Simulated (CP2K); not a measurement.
# BNH3OF (SMILES NB(O)F) at PBE0/TZV2P-MOLOPT-PBE0-GTH (core potential)

Aim: the energy change on altering one bond length of BNH3OF at PBE0/TZV2P-MOLOPT-PBE0-GTH (core potential), from 2 runs. 

The calculation is run with CP2K 2026.2.

### Step 1. Starting point

The species is BNH3OF (7 atoms), meant as a singlet with charge 0. SMILES: `NB(O)F`. The shape is that of a PBE0-D4/def2-TZVP optimisation. This is one conformer, not always the lowest.

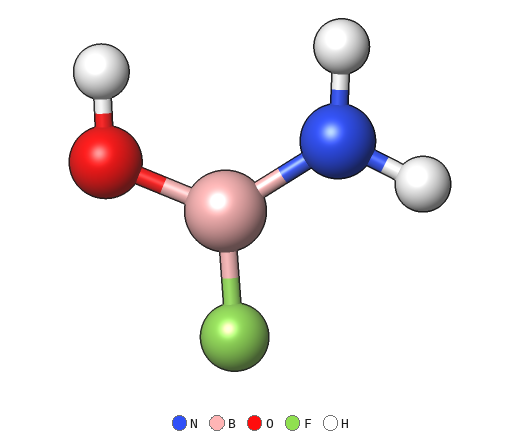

The structure, seen from a chosen angle (nitrogen blue, boron pink, oxygen red, fluorine green, hydrogen white).

### Step 2. A single-point energy at PBE0/TZV2P-MOLOPT-PBE0-GTH (core potential)

The input, run.inp:

```
&GLOBAL
 PROJECT_NAME run
 RUN_TYPE ENERGY
 PRINT_LEVEL MEDIUM
&END GLOBAL

&FORCE_EVAL
 METHOD QS
 &DFT
  BASIS_SET_FILE_NAME BASIS_MOLOPT_UZH
  BASIS_SET_FILE_NAME BASIS_ADMM_UZH
  POTENTIAL_FILE_NAME POTENTIAL_UZH
  &QS
   METHOD GPW
   EPS_DEFAULT 1.0E-10
  &END QS
  &MGRID
   CUTOFF 400
   REL_CUTOFF 50
   NGRIDS 4
  &END MGRID
  &POISSON
   PERIODIC NONE
   POISSON_SOLVER MULTIPOLE
  &END POISSON
  &SCF
   SCF_GUESS ATOMIC
   EPS_SCF 1.0E-06
   MAX_SCF 50
   &OT
    MINIMIZER DIIS
    PRECONDITIONER FULL_ALL
   &END OT
   &OUTER_SCF
    EPS_SCF 1.0E-06
    MAX_SCF 10
   &END OUTER_SCF
  &END SCF
  &XC
   &XC_FUNCTIONAL
    &PBE
     SCALE_X 0.75
     SCALE_C 1.0
    &END PBE
   &END XC_FUNCTIONAL
   &HF
    FRACTION 0.25
    &SCREENING
     EPS_SCHWARZ 1.0E-09
    &END SCREENING
    &MEMORY
     MAX_MEMORY 1050
    &END MEMORY
   &END HF
  &END XC
  &AUXILIARY_DENSITY_MATRIX_METHOD
   ADMM_TYPE ADMMS
   EXCH_CORRECTION_FUNC PBEX
  &END AUXILIARY_DENSITY_MATRIX_METHOD
  &PRINT
   &MOMENTS
    PERIODIC F
    REFERENCE COM
    MAX_MOMENT 1
   &END MOMENTS
   &MO_CUBES
    NLUMO 3
    NHOMO -1
    WRITE_CUBE F
   &END MO_CUBES
   &HIRSHFELD OFF
   &END HIRSHFELD
  &END PRINT
 &END DFT
 &SUBSYS
  # box in angstrom
  &CELL
   ABC 9.8 9.7 9.3
   PERIODIC NONE
  &END CELL
  &COORD
   N     -0.531800     0.753400    -0.032100
   B      0.039300    -0.505700    -0.288800
   O      1.106300    -1.044300     0.367000
   F     -0.494800    -1.258200    -1.256300
   H     -1.320400     1.081700    -0.559700
   H     -0.210100     1.394300     0.668500
   H      1.472700    -0.489200     1.055700
  &END COORD
  &TOPOLOGY
   &CENTER_COORDINATES
   &END CENTER_COORDINATES
  &END TOPOLOGY
  &KIND N
   BASIS_SET ORB TZV2P-MOLOPT-PBE0-GTH-q5
   BASIS_SET AUX_FIT admm-tzp-q5
   POTENTIAL GTH-PBE0-q5
  &END KIND
  &KIND B
   BASIS_SET ORB TZV2P-MOLOPT-PBE0-GTH-q3
   BASIS_SET AUX_FIT admm-tzp-q3
   POTENTIAL GTH-PBE0-q3
  &END KIND
  &KIND O
   BASIS_SET ORB TZV2P-MOLOPT-PBE0-GTH-q6
   BASIS_SET AUX_FIT admm-tzp-q6
   POTENTIAL GTH-PBE0-q6
  &END KIND
  &KIND F
   BASIS_SET ORB TZV2P-MOLOPT-PBE0-GTH-q7
   BASIS_SET AUX_FIT admm-tzp-q7
   POTENTIAL GTH-PBE0-q7
  &END KIND
  &KIND H
   BASIS_SET ORB TZV2P-MOLOPT-PBE0-GTH-q1
   BASIS_SET AUX_FIT admm-tzp-q1
   POTENTIAL GTH-PBE0-q1
  &END KIND
 &END SUBSYS
&END FORCE_EVAL
```

Run with:

```sh
$ OMP_NUM_THREADS=1 cp2k.psmp -i run.inp > run.out 2>&1
```

Standard output:

```text
CP2K| version string:                                       CP2K version 2026.2
 CP2K| Input file name                                                   run.inp

 GLOBAL| Basis set file name                                    BASIS_MOLOPT_UZH
 GLOBAL| Potential file name                                       POTENTIAL_UZH
 GLOBAL| Coordinate file name                                      __STD_INPUT__
 GLOBAL| Method name                                                        CP2K
 GLOBAL| Project name                                                        run
 GLOBAL| Run type                                                         ENERGY
 GLOBAL| FFT library                                                       FFTW3
 GLOBAL| Diagonalization library                                       ScaLAPACK
 GLOBAL| Global print level                                               MEDIUM
 GLOBAL| Total number of message passing processes                             1
 GLOBAL| Number of threads for this process                                    1
 GLOBAL| CPU model name                                                  UNKNOWN

 CELL| Volume [angstrom^3]:                                           884.058000
 CELL| Vector a [angstrom]:       9.800     0.000     0.000   |a| =     9.800000
 CELL| Vector b [angstrom]:       0.000     9.700     0.000   |b| =     9.700000
 CELL| Vector c [angstrom]:       0.000     0.000     9.300   |c| =     9.300000
 CELL| Angle (b,c), alpha [degree]:                                    90.000000
 CELL| Angle (a,c), beta  [degree]:                                    90.000000
 CELL| Angle (a,b), gamma [degree]:                                    90.000000
 CELL| Numerically orthorhombic:                                             YES
 CELL| Periodicity                                                          NONE

 GENERATE|  Preliminary Number of Bonds generated:                             0
 GENERATE|  Achieved consistency in connectivity generation.

 PW_GRID| Information for grid number                                          1
 PW_GRID| Cutoff [a.u.]                                                     33.2
 PW_GRID| spherical cutoff:                                                   NO
 PW_GRID|   Bounds   1              0      49                Points:          50
 PW_GRID|   Bounds   2              0      49                Points:          50
 PW_GRID|   Bounds   3              0      49                Points:          50
 PW_GRID| Volume element (a.u.^3)  0.4773E-01     Volume (a.u.^3)      5965.9192
 PW_GRID| Grid span                                                    HALFSPACE

 DFT| Spin restricted Kohn-Sham (RKS) calculation                            RKS
 DFT| Multiplicity                                                             1
 DFT| Number of spin states                                                    1
 DFT| Charge                                                                   0
 DFT| Self-interaction correction (SIC)                                       NO
 DFT| Cutoffs: density                                              1.000000E-10
 DFT|          gradient                                             1.000000E-10
 DFT|          tau                                                  1.000000E-10
 DFT|          cutoff_smoothing_range                               0.000000E+00
 DFT| XC density smoothing                                                  NONE
 DFT| XC derivatives                                                          PW

 FUNCTIONAL| PBE:

 QS| Method:                                                                 GPW
 QS| Density plane wave grid type                        NON-SPHERICAL FULLSPACE
 QS| Number of grid levels:                                                    4
 QS| Density cutoff [a.u.]:                                                200.0
 QS| Multi grid cutoff [a.u.]: 1) grid level                               200.0
 QS|                           2) grid level                                66.7
 QS|                           3) grid level                                22.2
 QS|                           4) grid level                                 7.4
 QS| Grid level progression factor:                                          3.0
 QS| Relative density cutoff [a.u.]:                                        25.0
 QS| Interaction thresholds: eps_pgf_orb:                                1.0E-05
 QS|                         eps_filter_matrix:                          0.0E+00
 QS|                         eps_core_charge:                            1.0E-12
 QS|                         eps_rho_gspace:                             1.0E-10
 QS|                         eps_rho_rspace:                             1.0E-10
 QS|                         eps_gvg_rspace:                             1.0E-05
 QS|                         eps_ppl:                                    1.0E-02
 QS|                         eps_ppnl:                                   1.0E-07

 ADMM| Specific ADMM type specified                                        ADMMS
 ADMM| Density matrix purification method                                   NONE
 ADMM| Orbital projection with charge constrain
 ADMM| Use Merlot (2014) scaling model
 ADMM| eps_filter                                                0.000000000
 ADMM| Exchange functional in correction term                               PBEX

 ATOMIC KIND INFORMATION

  1. Atomic kind: N                                     Number of atoms:       1

     Orbital Basis Set                                  TZV2P-MOLOPT-PBE0-GTH-q5

[... 262 lines left out ...]
                  Iteration          Convergence                     Energy [au]
[... 10 lines left out ...]
                                        Band Energy ::           -2.056951815210
[... 1 line left out ...]
                                   Potential Energy ::          -16.292253601506
[... 2 lines left out ...]
                                          XC Energy ::           -2.162969806252
[... 1 line left out ...]
                       Total Pseudopotential Energy ::          -22.324929119247
[... 1 line left out ...]
                    Nonlocal Pseudopotential Energy ::            0.943271732310
[... 29 lines left out ...]
 Energy components [Hartree]           Total Energy ::           -2.532801987691
[... 1 line left out ...]
                                     Kinetic Energy ::            1.376106744660
[... 2 lines left out ...]
                                        Core Energy ::           -3.753747067444
[... 1 line left out ...]
                                     Coulomb Energy ::            2.004955937543
[... 1 line left out ...]
                       Local Pseudopotential Energy ::           -5.571701188785
[... 22 lines left out ...]
                  Iteration          Convergence                     Energy [au]
[... 9 lines left out ...]
                                        Band Energy ::           -3.000271131269
[... 1 line left out ...]
                                   Potential Energy ::          -27.442700449037
[... 2 lines left out ...]
                                          XC Energy ::           -3.155230386310
[... 1 line left out ...]
                       Total Pseudopotential Energy ::          -37.964208745851
[... 1 line left out ...]
                    Nonlocal Pseudopotential Energy ::            1.305173118005
[... 31 lines left out ...]
 Energy components [Hartree]           Total Energy ::          -23.917276888229
[... 1 line left out ...]
                                     Kinetic Energy ::           18.755786549371
[... 2 lines left out ...]
                                        Core Energy ::          -40.685704107657
[... 1 line left out ...]
                                     Coulomb Energy ::           21.126936623257
[... 1 line left out ...]
                       Local Pseudopotential Energy ::          -61.172470397229
[... 21 lines left out ...]
                  Iteration          Convergence                     Energy [au]
[... 7 lines left out ...]
                                        Band Energy ::           -0.195632195756
[... 1 line left out ...]
                                   Potential Energy ::           -0.893132852305
[... 2 lines left out ...]
                                          XC Energy ::           -0.247093523259
[... 1 line left out ...]
                       Total Pseudopotential Energy ::           -0.967298099767
[... 1 line left out ...]
                    Nonlocal Pseudopotential Energy ::            0.000000000000
[... 33 lines left out ...]
  Decoupling Energy:                                               0.0045009078
[... 4 lines left out ...]
  Decoupling Energy:                                               0.0005679527
[... 3 lines left out ...]
  Decoupling Energy:                                               0.0006573097
[... 3 lines left out ...]
  Decoupling Energy:                                               0.0005062308
[... 3 lines left out ...]
  Decoupling Energy:                                               0.0005220704
[... 3 lines left out ...]
  Decoupling Energy:                                               0.0005146718
[... 3 lines left out ...]
  Decoupling Energy:                                               0.0005227459
[... 3 lines left out ...]
  Decoupling Energy:                                               0.0005248277
[... 3 lines left out ...]
  Decoupling Energy:                                               0.0005237748
[... 3 lines left out ...]
  Decoupling Energy:                                               0.0005240587
[... 1 line left out ...]
  Decoupling Energy:                                               0.0005244846
    20 OT DIIS     0.15E+00    2.1     0.00002423       -54.9086639523 -1.10E-07
  Decoupling Energy:                                               0.0005241769
    21 OT DIIS     0.15E+00    2.2     0.00001659       -54.9086640133 -6.10E-08
  Decoupling Energy:                                               0.0005242951
    22 OT DIIS     0.15E+00    2.2     0.00001089       -54.9086640374 -2.42E-08
  Decoupling Energy:                                               0.0005243449
    23 OT DIIS     0.15E+00    2.2     0.00001198       -54.9086640494 -1.20E-08
  Decoupling Energy:                                               0.0005243219
    24 OT DIIS     0.15E+00    2.2     0.00000732       -54.9086640559 -6.46E-09
  Decoupling Energy:                                               0.0005242851
    25 OT DIIS     0.15E+00    2.1     0.00000486       -54.9086640590 -3.15E-09
  Decoupling Energy:                                               0.0005243193
    26 OT DIIS     0.15E+00    2.2     0.00000300       -54.9086640610 -1.94E-09
  Decoupling Energy:                                               0.0005243009
    27 OT DIIS     0.15E+00    2.1     0.00000210       -54.9086640619 -9.35E-10
  Decoupling Energy:                                               0.0005243252
    28 OT DIIS     0.15E+00    2.2     0.00000171       -54.9086640624 -4.49E-10
  Decoupling Energy:                                               0.0005243031
    29 OT DIIS     0.15E+00    2.2     0.00000121       -54.9086640627 -2.87E-10
  Decoupling Energy:                                               0.0005243127
    30 OT DIIS     0.15E+00    2.2     0.00000081       -54.9086640628 -1.26E-10

  *** SCF run converged in    30 steps ***

  Electronic density on regular grids:        -23.9999999640        0.0000000360
  Core density on regular grids:               23.9999999988       -0.0000000012
  Total charge density on r-space grids:        0.0000000348
  Total charge density g-space grids:           0.0000000348

  Overlap energy of the core charge distribution:               0.00000118164979
  Self energy of the core charge distribution:               -142.13687514062133
  Core Hamiltonian energy:                                     41.10541499070826
  Hartree energy:                                              59.03300678287208
  Exchange-correlation energy:                                 -9.91220744878290
  Hartree-Fock Exchange energy:                                -2.99800442860876

  Total energy:                                               -54.90866406278285

  outer SCF iter =    1 RMS gradient =   0.81E-06 energy =        -54.9086640628
  outer SCF loop converged in   1 iterations or   30 steps

 !-----------------------------------------------------------------------------!
                     Mulliken Population Analysis

 #  Atom  Element  Kind  Atomic population                           Net charge
       1     N        1          5.219447                             -0.219447
       2     B        2          2.499807                              0.500193
       3     O        3          6.235554                             -0.235554
       4     F        4          7.354847                             -0.354847
       5     H        5          0.897168                              0.102832
       6     H        5          0.914596                              0.085404
       7     H        5          0.878580                              0.121420
 # Total charge                             24.000000                 -0.000000

 !-----------------------------------------------------------------------------!

 ELECTRIC/MAGNETIC MOMENTS
  Reference Point [Bohr]              9.15237080      8.02843450      8.36347054
  Charges
    Electronic=    -24.00000000    Core=    24.00000000    Total=    -0.00000000
  Dipoles are based on the traditional operator.
  Dipole moment [Debye]
    X= -0.2722716E-01 Y=  0.3066713E+01 Z=  0.1898143E+01  Total=      3.6067181

  Eigenvalues of the occupied subspace spin            1
 ---------------------------------------------
      -1.23631199     -1.06840479     -0.90582990     -0.59738528
      -0.55452048     -0.53036482     -0.49031505     -0.46178695
      -0.41355959     -0.38771608     -0.37039463     -0.29813694
 Fermi Energy [eV] :   -8.112719

  Using OT eigensolver for additional unoccupied orbitals spin            1
  Lowest Eigenvalues of the unoccupied subspace spin            1
 -----------------------------------------------------
 WARNING : did not converge in ot_eigensolver
 number of iterations          299  exceeded maximum
 current gradient / target gradient   1.7927845600970817E-003  /    1.0000000000000001E-005
       0.03046420      0.08812305      0.09195660

 HOMO - LUMO gap [eV] :    8.941692

 ENERGY| Total FORCE_EVAL ( QS ) energy [hartree]            -54.908664062782854

 MEMORY| Estimated peak process memory [MiB]                                 890

 -------------------------------------------------------------------------------
 ----                             MULTIGRID INFO                            ----
 -------------------------------------------------------------------------------
 count for grid        1:         107021          cutoff [a.u.]          200.00
 count for grid        2:          45156          cutoff [a.u.]           66.67
 count for grid        3:          27972          cutoff [a.u.]           22.22
 count for grid        4:           5799          cutoff [a.u.]            7.41
 total gridlevel count  :         185948

 -------------------------------------------------------------------------------
 -                                                                             -
 -                                T I M I N G                                  -
 -                                                                             -
 -------------------------------------------------------------------------------
 SUBROUTINE                       CALLS  ASD         SELF TIME        TOTAL TIME
                                MAXIMUM       AVERAGE  MAXIMUM  AVERAGE  MAXIMUM
 CP2K                                 1  1.0    0.047    0.047   70.583   70.583
 qs_energies                          1  2.0    0.000    0.000   69.723   69.723
 scf_env_do_scf                       1  3.0    0.000    0.000   67.899   67.899
 scf_env_do_scf_inner_loop           30  4.0    0.002    0.002   63.267   63.267
 qs_ks_update_qs_env                 31  5.0    0.000    0.000   62.840   62.840
 rebuild_ks_matrix                   30  6.0    0.000    0.000   62.837   62.837
 qs_ks_build_kohn_sham_matrix        30  7.0    0.004    0.004   62.837   62.837
 qs_vxc_create                       60  8.0    0.001    0.001   42.110   42.110
 xc_vxc_pw_create                    60  9.0    0.488    0.488   42.109   42.109
 fft_wrap_pw1pw2                    996 10.8    0.016    0.016   31.954   31.954
 fft_wrap_pw1pw2_200                633 12.2    0.204    0.204   30.649   30.649
 xc_rho_set_and_dset_create          60 10.0    0.323    0.323   27.206   27.206
 fft3d_s                            997 12.8   19.245   19.245   19.256   19.256
 xc_pw_derive                       360 11.0    0.003    0.003   19.208   19.208
 xc_functional_eval                  60 11.0    0.001    0.001   19.204   19.204
 -------------------------------------------------------------------------------

 -------------------------------------------------------------------------------
```

Wall time 71 s (1 thread of Arm Neoverse V1, shared host); peak memory 0.87 GiB.

[end of part 1 of 2]
